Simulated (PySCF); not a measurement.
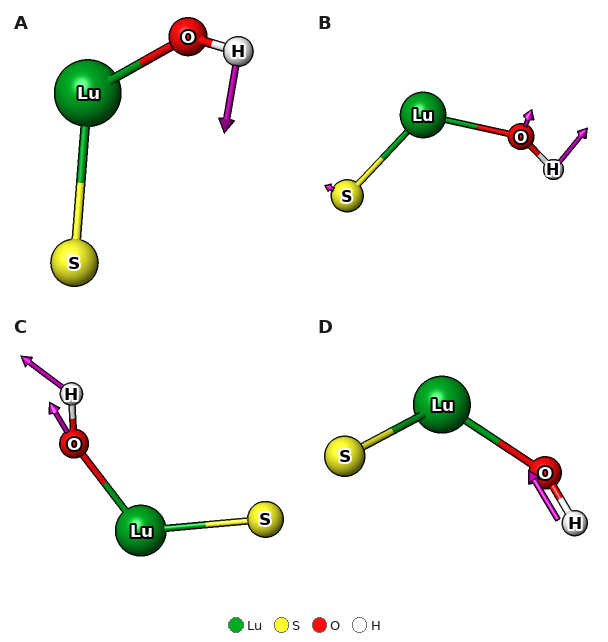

4 normal modes of one molecule or complex, as arrows. The species is neutral and a spin singlet. Harmonic vibrations computed with RKS-based PBE0, Lu lcecp-1-TZVP with ECP60, S def2-TZVP, O def2-TZVP, H def2-TZVP; scalar-relativistic core potentials; density fitting (PySCF 2.14.0) at a stationary point of the same level.

### Match the panels to the wavenumbers 117 cm⁻¹, 425 cm⁻¹, 624 cm⁻¹, 3962 cm⁻¹.

A: 425 cm⁻¹, H–O–Lu bending
B: 117 cm⁻¹
C: 624 cm⁻¹, Lu–O stretching
D: 3962 cm⁻¹, O–H stretching

The search tried a few shapes and spins; others may lie lower.

Cost: the PySCF run behind this (4 atoms in its input) took 54 s (wall time) on 4 threads of Arm Neoverse V1. The host was shared with other jobs.
